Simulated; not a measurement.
```xyz
10
charge 0, multiplicity 1
B    -0.7934    2.2469   -0.3372
B    -0.8045    0.7071   -0.4634
C    -0.7073   -0.7758   -0.5126
Si    0.6021   -1.5169    0.3052
H    -1.3216    2.7736    0.6021
H    -0.1699    2.9074   -1.1204
H    -1.4416   -1.3684   -1.0495
H     0.8469   -2.9778    0.3548
H     1.5990   -0.7086    1.0343
H     0.1611    1.3832    0.2344
```

What structure does this define?

Formula CH6B2Si. This geometry has Cs symmetry. Coordination, clear cases only: 1 C trigonal planar; 1 Si trigonal planar.

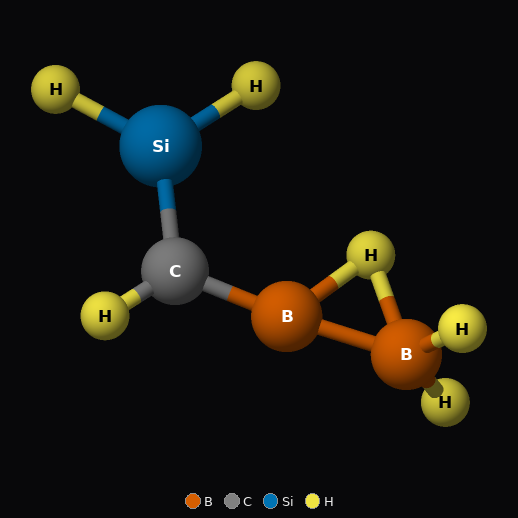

Simulated data, not a measurement (program: the program).

Time and hardware: the r2SCAN-D4/def2-TZVPP run behind this (10 atoms in its input) took 5.5 s (wall time) on 2 threads of Arm Neoverse V1. The host was shared with other jobs. The program was a development build.
